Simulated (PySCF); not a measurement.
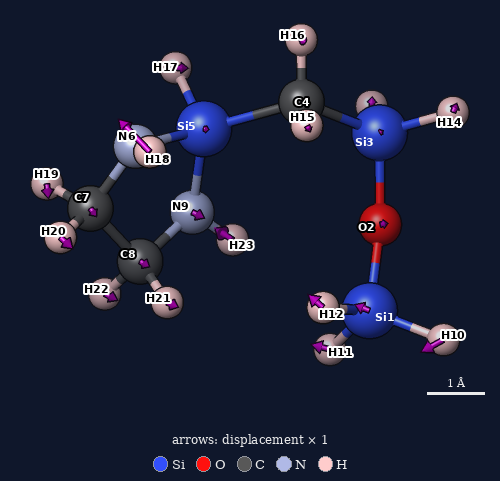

This is a relaxation of C3H14N2OSi3. The starting structure is drawn; purple arrows show the displacements, at their true length. The two geometries are superimposed by the best rigid fit.

A ball-and-stick model, seen face on.

The start comes from GFN2-xTB. Its atoms were then displaced at random by about 0.01 Å.

The calculation used PySCF, PBE0-D3(BJ)/def2-SVP geometry optimisation, gas phase. 

Atoms of which element are displaced furthest, and by how much?

Hydrogen: up to 0.88 Å, against 0.31 Å for silicon.

Describe the change and its energy.

The largest move after the best rigid fit is that of an H atom, 0.88 Å. By element the largest moves are H 0.88 Å, Si 0.31 Å, N 0.27 Å, C 0.23 Å, O 0.16 Å. Among the contacts that change: C–Si 1.932 → 1.870 Å, H–Si 1.435 → 1.496 Å, N–Si 1.692 → 1.746 Å, O–Si 1.630 → 1.658 Å. Among the angles between lasting bonds that change: Si–O–Si 154.6° → 143.4°, N–Si–H 107.9° → 117.1°, O–Si–H 103.7° → 111.5°. Among other motions, torsion angles change about O–Si by about 30°, O–Si by about 25°. The energy falls by 11.5 kcal/mol in 32 geometry steps.

Cost: the PBE0-D3(BJ)/def2-SVP geometry optimisation behind this (23 atoms in its input) took 31 min (wall time) on one thread of Intel Xeon at 2.5 GHz, with a peak memory of 0.95 GiB. The host was shared, so the time is rough.
